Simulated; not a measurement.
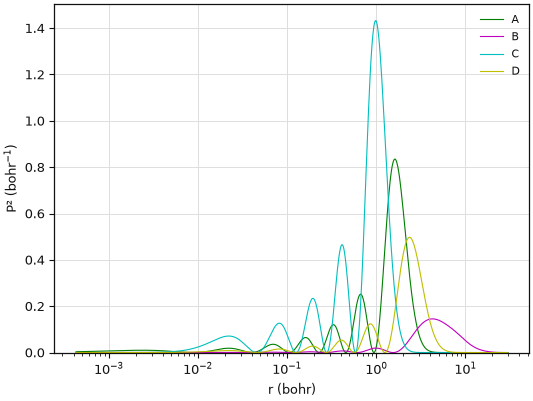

Atomic oganesson (Og); electrons: [Rn] 5f14 6d10 7s1 7p6 7d1 (7d3/2: 1). All numbers are computed, not measured: Dirac Kohn-Sham, PW91, spin-unpolarised, spherical densities, finite nucleus (the in-house radial solver).

The plot shows the radial probability densities P² (large components) of 7p3/2, 7d3/2, 7s and 6p3/2.

Which curve belongs to which orbital?

A is 7s; B is 7d3/2; C is 6p3/2; D is 7p3/2. 6p3/2: outer maximum at 0.983 bohr, ⟨r⟩ = 1.05 bohr, 4 nodes, eigenvalue −102.8 eV; 7s: outer maximum at 1.62 bohr, ⟨r⟩ = 1.78 bohr, 6 nodes, eigenvalue −32.2 eV; 7p3/2: outer maximum at 2.36 bohr, ⟨r⟩ = 2.75 bohr, 5 nodes, eigenvalue −9.06 eV; 7d3/2: outer maximum at 4.27 bohr, ⟨r⟩ = 6.83 bohr, 4 nodes, eigenvalue −0.627 eV.

Cost: the run behind this took 0.2 s of wall time on one thread (processor not recorded).
